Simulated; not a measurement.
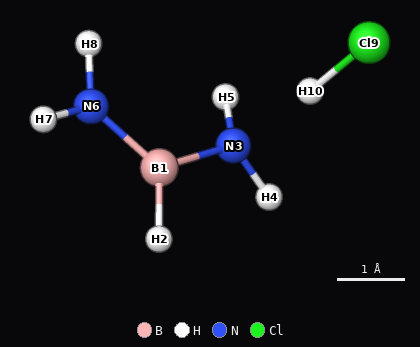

*The structure as given in the input (ball-and-stick view, seen at a tilt; atoms are numbered from 1 in the order of the input).*

## BN2H6Cl: nudged elastic band (part 1 of 2)

BN2H6Cl, computed with RKS PBE0-D4/6-31G*.

The run did not end well. It belongs to a series of runs on one base structure; here: band between the two ends.

The input:
```yaml
crystal:
  periodic: [false, false, false]
  atoms:
    - { symbol: B, position_ang: [-0.20103, -0.531935, -0.168772] }
    - { symbol: H, position_ang: [-0.171739, -1.428399, 0.626848] }
    - { symbol: "N", position_ang: [0.962897, 0.320145, -0.294108] }
    - { symbol: H, position_ang: [1.843812, -0.052961, 0.033544] }
    - { symbol: H, position_ang: [1.094159, 0.858047, -1.143063] }
    - { symbol: "N", position_ang: [-1.365445, -0.298464, -0.908498] }
    - { symbol: H, position_ang: [-2.206053, -0.828163, -0.746159] }
    - { symbol: H, position_ang: [-1.492724, 0.469761, -1.550483] }
    - { symbol: Cl, position_ang: [0.47104, 2.746512, 1.532046] }
    - { symbol: H, position_ang: [0.679283, 1.646455, 0.788343] }
basis:
  gaussian: { orbitals: "6-31G*" }
hamiltonian:
  xc: pbe0
  dispersion: d4
neb:
  order_check: false
  images: 5
  f_tol: 0.05
  max_iterations: 60
  final_atoms:
    - { symbol: B, position_ang: [-0.09705613, 0.77850077, -0.67065316] }
    - { symbol: H, position_ang: [0.13723676, -0.68086298, 2.73300976] }
    - { symbol: "N", position_ang: [1.18915303, 0.31754285, -1.00510935] }
    - { symbol: H, position_ang: [1.36035536, -0.53025941, -1.52139794] }
    - { symbol: H, position_ang: [2.02137606, 0.80589303, -0.72001522] }
    - { symbol: "N", position_ang: [-1.30029807, 0.14087393, -1.0231921] }
    - { symbol: H, position_ang: [-1.3427142, -0.71980021, -1.5449422] }
    - { symbol: H, position_ang: [-2.19744073, 0.50893613, -0.75488369] }
    - { symbol: Cl, position_ang: [-0.21206473, 2.30174636, 0.27937126] }
    - { symbol: H, position_ang: [0.05565265, -0.02157247, 2.39751063] }
  initial_path:
    images:
      - { positions_ang: [[-0.20103, -0.531935, -0.168772], [-0.171739, -1.428399, 0.626848], [0.962897, 0.320145, -0.294108], [1.843812, -0.052961, 0.033544], [1.094159, 0.858047, -1.143063], [-1.365445, -0.298464, -0.908498], [-2.206053, -0.828163, -0.746159], [-1.492724, 0.469761, -1.550483], [0.47104, 2.746512, 1.532046], [0.679283, 1.646455, 0.788343]] }
      - { positions_ang: [[-0.13042738, -0.35665074, -0.11677341], [-0.11238673, -0.97697354, 0.92646983], [1.09336175, 0.24022851, -0.45634456], [1.84825303, -0.30418367, -0.33451606], [1.31953173, 0.91421841, -1.10078874], [-1.3530455, -0.20700191, -0.87007023], [-2.125706, -0.84192486, -0.74202293], [-1.53089629, 0.58283565, -1.495788], [0.2004943, 2.49156983, 1.27332523], [0.40502109, 1.35888035, 1.08620685]] }
      - { positions_ang: [[-0.05982476, -0.18136648, -0.06477482], [-0.05303447, -0.52554809, 1.22609166], [1.2238265, 0.16031201, -0.61858111], [1.85269406, -0.55540634, -0.70257612], [1.54490445, 0.97038981, -1.05851448], [-1.340646, -0.11553983, -0.83164246], [-2.045359, -0.85568673, -0.73788685], [-1.56906858, 0.6959103, -1.44109299], [-0.07005139, 2.23662765, 1.01460446], [0.13075919, 1.07130569, 1.38407071]] }
      - { positions_ang: [[0.01077786, -0.00608223, -0.01277622], [0.0063178, -0.07412263, 1.52571349], [1.35429125, 0.08039552, -0.78081767], [1.85713509, -0.80662901, -1.07063618], [1.77027718, 1.02656122, -1.01624022], [-1.32824651, -0.02407774, -0.79321469], [-1.965012, -0.86944859, -0.73375078], [-1.60724087, 0.80898495, -1.38639799], [-0.34059709, 1.98168548, 0.75588369], [-0.14350272, 0.78373104, 1.68193456]] }
      - { positions_ang: [[-0.0251668, 0.25544544, -0.23206854], [0.04995746, -0.27636941, 1.92814558], [1.29924518, 0.15944463, -0.85558156], [1.69154185, -0.71450581, -1.2208901], [1.85397681, 0.95300515, -0.91749856], [-1.31893036, 0.03090615, -0.86987383], [-1.7575794, -0.8195658, -1.00414792], [-1.80397416, 0.70896868, -1.17589322], [-0.29775297, 2.08837244, 0.59704621], [-0.07711759, 0.51529654, 1.92045992]] }
      - { positions_ang: [[-0.06111147, 0.5169731, -0.45136085], [0.09359711, -0.4786162, 2.33057767], [1.2441991, 0.23849374, -0.93034545], [1.5259486, -0.62238261, -1.37114402], [1.93767643, 0.87944909, -0.81875689], [-1.30961421, 0.08589004, -0.94653296], [-1.5501468, -0.76968301, -1.27454506], [-2.00070745, 0.60895241, -0.96538845], [-0.25490885, 2.1950594, 0.43820874], [-0.01073247, 0.24686203, 2.15898527]] }
      - { positions_ang: [[-0.09705613, 0.77850077, -0.67065316], [0.13723676, -0.68086298, 2.73300976], [1.18915303, 0.31754285, -1.00510935], [1.36035536, -0.53025941, -1.52139794], [2.02137606, 0.80589303, -0.72001522], [-1.30029807, 0.14087393, -1.0231921], [-1.3427142, -0.71980021, -1.5449422], [-2.19744073, 0.50893613, -0.75488369], [-0.21206473, 2.30174636, 0.27937126], [0.05565265, -0.02157247, 2.39751063]] }
```

Launched with:
```bash
dft run input.yaml --threads 1 --pin off --max-ram 2048MiB --backend cpu --events-out ev --progress --plain --runs-dir out
```

What the program printed:
```
Engine: dft, aarch64-unknown-linux-gnu
Functional definition: PBE0
  parameter a = 0.25
  parameter kappa = 0.804
  parameter beta = 0.06672455060314922
  exchange = (1 - a)*pbe_x(kappa = kappa, mu = beta*pi^2/3) + a*exact_x
  correlation = pbe_c(beta = beta)
875 factors; integrals over basis functions are off by at most 3.5e-4 eV
mean field evaluation 1: about -16263.1836 eV, gradient 5.8e1 eV
mean field evaluation 2: about -16259.4481 eV, gradient 7.1e1 eV
mean field evaluation 4: about -16269.8075 eV, gradient 1.5e0 eV
mean field evaluation 8: about -16269.8265 eV, gradient 2.0e-2 eV
mean field -16269.82652319 eV, -597.9050966426 hartree, gradient 2.8e-5 eV, S^2 0.000000; 0 other end points of the search recorded, 0 dependent functions left out
the calculation of the forces begins
reference -16269.82654557 eV, -597.9050974652 hartree; 21, 21 occupied and 55, 55 virtual orbitals, 875 factors
875 factors; integrals over basis functions are off by at most 9.8e-4 eV
mean field evaluation 16: about -16263.1016 eV, gradient 6.1e1 eV
mean field -16270.27262503 eV, -597.9214905830 hartree, gradient 2.9e-5 eV, S^2 0.000000; 0 other end points of the search recorded, 0 dependent functions left out
[... from here on the field's lines of each further geometry are left out, up to the last ...]
NEB iter   1: max|band force component| = 8.697e0 eV/Å  barrier→ = 4.5775 eV  barrier← = 5.0374 eV  Δτ_max = 0.2000 Å  (175 SCF iters)
NEB iter   2: max|band force component| = 2.229e0 eV/Å  barrier→ = 2.7172 eV  barrier← = 3.1772 eV  Δτ_max = 0.2000 Å  (144 SCF iters)
NEB iter   3: max|band force component| = 1.335e0 eV/Å  barrier→ = 2.2079 eV  barrier← = 2.6679 eV  Δτ_max = 0.1988 Å  (137 SCF iters)
NEB iter   4: max|band force component| = 7.444e-1 eV/Å  barrier→ = 2.0094 eV  barrier← = 2.4694 eV  Δτ_max = 0.2000 Å  (140 SCF iters)
NEB iter   5: max|band force component| = 8.926e-1 eV/Å  barrier→ = 1.8505 eV  barrier← = 2.3104 eV  Δτ_max = 0.1010 Å  (137 SCF iters)
NEB iter   6: max|band force component| = 9.985e-1 eV/Å  barrier→ = 1.7385 eV  barrier← = 2.1984 eV  Δτ_max = 0.0502 Å  (138 SCF iters)
NEB iter   7: max|band force component| = 7.756e-1 eV/Å  barrier→ = 1.6611 eV  barrier← = 2.1210 eV  Δτ_max = 0.0501 Å  (124 SCF iters)
NEB iter   8: max|band force component| = 6.217e-1 eV/Å  barrier→ = 1.5591 eV  barrier← = 2.0190 eV  Δτ_max = 0.1013 Å  (125 SCF iters)
NEB iter   9: max|band force component| = 7.045e-1 eV/Å  barrier→ = 1.2996 eV  barrier← = 1.7595 eV  Δτ_max = 0.0501 Å  (130 SCF iters)
NEB iter  10: max|band force component| = 9.448e-1 eV/Å  barrier→ = 1.1587 eV  barrier← = 1.6186 eV  Δτ_max = 0.0250 Å  (130 SCF iters)
NEB iter  11: max|band force component| = 9.435e-1 eV/Å  barrier→ = 1.0933 eV  barrier← = 1.5533 eV  Δτ_max = 0.0250 Å  (127 SCF iters)
NEB iter  12: max|band force component| = 8.099e-1 eV/Å  barrier→ = 1.0738 eV  barrier← = 1.5338 eV  Δτ_max = 0.0501 Å  (125 SCF iters)
NEB iter  13: max|band force component| = 5.850e-1 eV/Å  barrier→ = 1.0133 eV  barrier← = 1.4732 eV  Δτ_max = 0.1003 Å  (126 SCF iters)
NEB iter  14: max|band force component| = 5.015e-1 eV/Å  barrier→ = 0.9729 eV  barrier← = 1.4328 eV  Δτ_max = 0.0999 Å  (136 SCF iters)
NEB iter  15: max|band force component| = 7.238e-1 eV/Å  barrier→ = 0.9453 eV  barrier← = 1.4053 eV  CI = image 2  Δτ_max = 0.1012 Å  (135 SCF iters)
NEB iter  16: max|band force component| = 7.495e-1 eV/Å  barrier→ = 1.0820 eV  barrier← = 1.5419 eV  CI = image 2  Δτ_max = 0.2000 Å  (134 SCF iters)
NEB iter  17: max|band force component| = 1.085e0 eV/Å  barrier→ = 1.3339 eV  barrier← = 1.7938 eV  CI = image 2  Δτ_max = 0.2000 Å  (136 SCF iters)
NEB iter  18: max|band force component| = 9.826e-1 eV/Å  barrier→ = 1.5010 eV  barrier← = 1.9609 eV  CI = image 2  Δτ_max = 0.2000 Å  (137 SCF iters)
NEB iter  19: max|band force component| = 9.978e-1 eV/Å  barrier→ = 1.7184 eV  barrier← = 2.1784 eV  CI = image 2  Δτ_max = 0.2000 Å  (136 SCF iters)
NEB iter  20: max|band force component| = 9.260e-1 eV/Å  barrier→ = 1.8884 eV  barrier← = 2.3483 eV  CI = image 2  Δτ_max = 0.1996 Å  (138 SCF iters)
NEB iter  21: max|band force component| = 6.899e-1 eV/Å  barrier→ = 1.9762 eV  barrier← = 2.4361 eV  CI = image 2  Δτ_max = 0.1751 Å  (137 SCF iters)
NEB iter  22: max|band force component| = 6.682e-1 eV/Å  barrier→ = 1.9345 eV  barrier← = 2.3944 eV  CI = image 2  Δτ_max = 0.0875 Å  (140 SCF iters)
NEB iter  23: max|band force component| = 6.766e-1 eV/Å  barrier→ = 1.8717 eV  barrier← = 2.3317 eV  CI = image 2  Δτ_max = 0.0867 Å  (137 SCF iters)
NEB iter  24: max|band force component| = 8.043e-1 eV/Å  barrier→ = 1.8582 eV  barrier← = 2.3182 eV  CI = image 2  Δτ_max = 0.0873 Å  (138 SCF iters)
NEB iter  25: max|band force component| = 7.841e-1 eV/Å  barrier→ = 1.8197 eV  barrier← = 2.2796 eV  CI = image 2  Δτ_max = 0.1738 Å  (138 SCF iters)
NEB iter  26: max|band force component| = 3.504e-1 eV/Å  barrier→ = 1.7777 eV  barrier← = 2.2377 eV  CI = image 2  Δτ_max = 0.1256 Å  (136 SCF iters)
NEB iter  27: max|band force component| = 3.646e-1 eV/Å  barrier→ = 1.7667 eV  barrier← = 2.2266 eV  CI = image 2  Δτ_max = 0.0643 Å  (139 SCF iters)
NEB iter  28: max|band force component| = 1.896e-1 eV/Å  barrier→ = 1.7607 eV  barrier← = 2.2207 eV  CI = image 2  Δτ_max = 0.1235 Å  (138 SCF iters)
NEB iter  29: max|band force component| = 1.913e-1 eV/Å  barrier→ = 1.7585 eV  barrier← = 2.2185 eV  CI = image 2  Δτ_max = 0.0628 Å  (134 SCF iters)
NEB iter  30: max|band force component| = 1.571e-1 eV/Å  barrier→ = 1.7566 eV  barrier← = 2.2165 eV  CI = image 2  Δτ_max = 0.0629 Å  (132 SCF iters)
NEB iter  31: max|band force component| = 6.679e-2 eV/Å  barrier→ = 1.7543 eV  barrier← = 2.2142 eV  CI = image 2  Δτ_max = 0.1221 Å  (133 SCF iters)
NEB iter  32: max|band force component| = 5.246e-2 eV/Å  barrier→ = 1.7528 eV  barrier← = 2.2127 eV  CI = image 2  Δτ_max = 0.0957 Å  (141 SCF iters)
NEB iter  33: max|band force component| = 1.016e-1 eV/Å  barrier→ = 1.7507 eV  barrier← = 2.2106 eV  CI = image 2  Δτ_max = 0.0488 Å  (131 SCF iters)
NEB iter  34: max|band force component| = 1.751e-1 eV/Å  barrier→ = 1.7461 eV  barrier← = 2.2060 eV  CI = image 2  Δτ_max = 0.0243 Å  (135 SCF iters)
NEB iter  35: max|band force component| = 1.195e-1 eV/Å  barrier→ = 1.7434 eV  barrier← = 2.2034 eV  CI = image 2  Δτ_max = 0.0483 Å  (137 SCF iters)
NEB iter  36: max|band force component| = 1.804e-1 eV/Å  barrier→ = 1.7382 eV  barrier← = 2.1982 eV  CI = image 2  Δτ_max = 0.0967 Å  (132 SCF iters)
NEB iter  37: max|band force component| = 2.952e-1 eV/Å  barrier→ = 1.7298 eV  barrier← = 2.1897 eV  CI = image 2  Δτ_max = 0.0489 Å  (127 SCF iters)
NEB iter  38: max|band force component| = 3.827e-1 eV/Å  barrier→ = 1.7205 eV  barrier← = 2.1804 eV  CI = image 2  Δτ_max = 0.0983 Å  (118 SCF iters)
NEB iter  39: max|band force component| = 5.934e-1 eV/Å  barrier→ = 1.6973 eV  barrier← = 2.1573 eV  CI = image 2  Δτ_max = 0.0963 Å  (133 SCF iters)
NEB iter  40: max|band force component| = 8.174e-1 eV/Å  barrier→ = 1.6304 eV  barrier← = 2.0903 eV  CI = image 2  Δτ_max = 0.0963 Å  (140 SCF iters)
NEB iter  41: max|band force component| = 9.719e-1 eV/Å  barrier→ = 1.5541 eV  barrier← = 2.0141 eV  CI = image 2  Δτ_max = 0.1945 Å  (139 SCF iters)
NEB iter  42: max|band force component| = 1.332e0 eV/Å  barrier→ = 1.3389 eV  barrier← = 1.7988 eV  CI = image 2  Δτ_max = 0.2000 Å  (134 SCF iters)
NEB iter  43: max|band force component| = 1.524e0 eV/Å  barrier→ = 0.9932 eV  barrier← = 1.4531 eV  CI = image 2  Δτ_max = 0.0961 Å  (140 SCF iters)
NEB iter  44: max|band force component| = 1.605e0 eV/Å  barrier→ = 0.9233 eV  barrier← = 1.3832 eV  CI = image 2  Δτ_max = 0.1886 Å  (129 SCF iters)
NEB iter  45: max|band force component| = 1.696e0 eV/Å  barrier→ = 0.7356 eV  barrier← = 1.1955 eV  CI = image 1  Δτ_max = 0.1905 Å  (127 SCF iters)
NEB iter  46: max|band force component| = 1.848e0 eV/Å  barrier→ = 0.7922 eV  barrier← = 1.2521 eV  CI = image 1  Δτ_max = 0.0967 Å  (134 SCF iters)
NEB iter  47: max|band force component| = 1.096e0 eV/Å  barrier→ = 0.7977 eV  barrier← = 1.2576 eV  CI = image 1  Δτ_max = 0.0963 Å  (134 SCF iters)
NEB iter  48: max|band force component| = 7.348e-1 eV/Å  barrier→ = 0.7427 eV  barrier← = 1.2026 eV  CI = image 1  Δτ_max = 0.0963 Å  (128 SCF iters)
NEB iter  49: max|band force component| = 7.274e-1 eV/Å  barrier→ = 0.7117 eV  barrier← = 1.1717 eV  CI = image 1  Δτ_max = 0.0971 Å  (127 SCF iters)
NEB iter  50: max|band force component| = 8.024e-1 eV/Å  barrier→ = 0.6791 eV  barrier← = 1.1390 eV  CI = image 1  Δτ_max = 0.0484 Å  (121 SCF iters)
NEB iter  51: max|band force component| = 7.855e-1 eV/Å  barrier→ = 0.6805 eV  barrier← = 1.1405 eV  CI = image 1  Δτ_max = 0.0969 Å  (116 SCF iters)
NEB iter  52: max|band force component| = 8.138e-1 eV/Å  barrier→ = 0.6790 eV  barrier← = 1.1389 eV  CI = image 1  Δτ_max = 0.0973 Å  (127 SCF iters)
NEB iter  53: max|band force component| = 8.143e-1 eV/Å  barrier→ = 0.7006 eV  barrier← = 1.1605 eV  CI = image 1  Δτ_max = 0.2000 Å  (120 SCF iters)
NEB iter  54: max|band force component| = 4.061e0 eV/Å  barrier→ = 0.7414 eV  barrier← = 1.2013 eV  CI = image 1  Δτ_max = 0.0963 Å  (123 SCF iters)
NEB iter  55: max|band force component| = 8.787e-1 eV/Å  barrier→ = 0.7724 eV  barrier← = 1.2324 eV  CI = image 1  Δτ_max = 0.1938 Å  (126 SCF iters)
NEB iter  56: max|band force component| = 8.817e-1 eV/Å  barrier→ = 0.8151 eV  barrier← = 1.2751 eV  CI = image 1  Δτ_max = 0.1956 Å  (140 SCF iters)
NEB iter  57: max|band force component| = 6.926e-1 eV/Å  barrier→ = 0.8299 eV  barrier← = 1.2898 eV  CI = image 1  Δτ_max = 0.1977 Å  (138 SCF iters)
NEB iter  58: max|band force component| = 6.761e-1 eV/Å  barrier→ = 0.8432 eV  barrier← = 1.3031 eV  CI = image 1  Δτ_max = 0.1991 Å  (139 SCF iters)
NEB iter  59: max|band force component| = 7.684e-1 eV/Å  barrier→ = 0.8068 eV  barrier← = 1.2667 eV  CI = image 1  Δτ_max = 0.0990 Å  (123 SCF iters)
the calculation of the forces begins
reference -16270.29447376 eV, -597.9222935089 hartree; 21, 21 occupied and 55, 55 virtual orbitals, 873 factors
these checks for a lower state are left out or cut short: starts, cluster_reference, orbital_swaps, neighbouring_geometries, increment
873 factors; integrals over basis functions are off by at most 9.6e-4 eV
mean field -16270.29718572 eV, -597.9223931715 hartree, gradient 2.0e-5 eV, S^2 0.000000; 0 other end points of the search recorded, 0 dependent functions left out
the calculation of the forces begins
reference -16270.29720760 eV, -597.9223939757 hartree; 21, 21 occupied and 55, 55 virtual orbitals, 873 factors
NEB iter  60: max|band force component| = 5.046e-1 eV/Å  barrier→ = 0.7826 eV  barrier← = 1.2426 eV  CI = image 1  Δτ_max = 0.1000 Å  (124 SCF iters)
```

The PBE0-D4/6-31G* path search behind this (10 atoms in its input) lasted 16 min of wall time on one thread of Arm Neoverse V1, with a peak memory of 0.17 GiB. The host was shared, so the time is rough. The program was a development build.
